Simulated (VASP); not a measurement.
# The band structure of GeSe₂, by element

A single layer of GeSe₂ with a hexagonal cell, 3.1 Å from its lowest to its highest nuclei, a = 3.573 Å in the plane. Calculated in VASP with the PBE functional (a plane-wave cutoff of 400 eV and 9 × 9 × 1 k-points). The size of the dots shows how much of each state lies on each element, as shares of the weight projected on atoms.

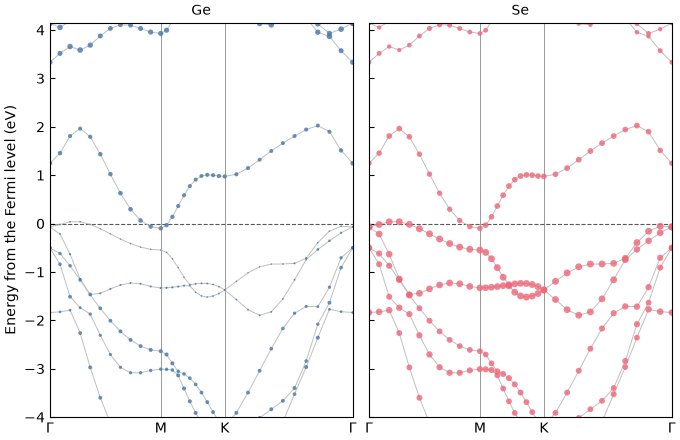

Within 0.3 eV of the Fermi level the states on these lines have 84 % of their weight on Se and 16 % on Ge. Spin–orbit coupling isn't included.

Measured cost: 24 s on 8 MPI ranks of Intel Xeon Platinum 8488C (Sapphire Rapids), shared host (VASP, SCF and bands, PBE, GeSe2, 3 atoms, k-mesh 9×9×1, cutoff 400 eV).
